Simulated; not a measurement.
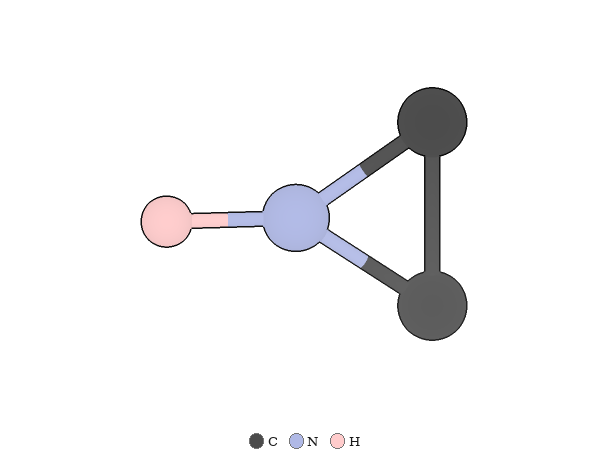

Source: calculation with the program.

Every bond is drawn as one stick, whatever its order.

Question: Which formula does it have?

Answer: C2HN, 4 atoms: 2 carbon, 1 hydrogen and 1 nitrogen.

Question: Count the bonded pairs by element.

Answer: 2 C–N, 1 C–C, 1 N–H. Sticks follow a distance rule.

Cost: the run behind this (4 atoms in its input) took 2.3 s on 2 threads of Arm Neoverse V2. The host was shared, so the time is rough. The program was a development build.
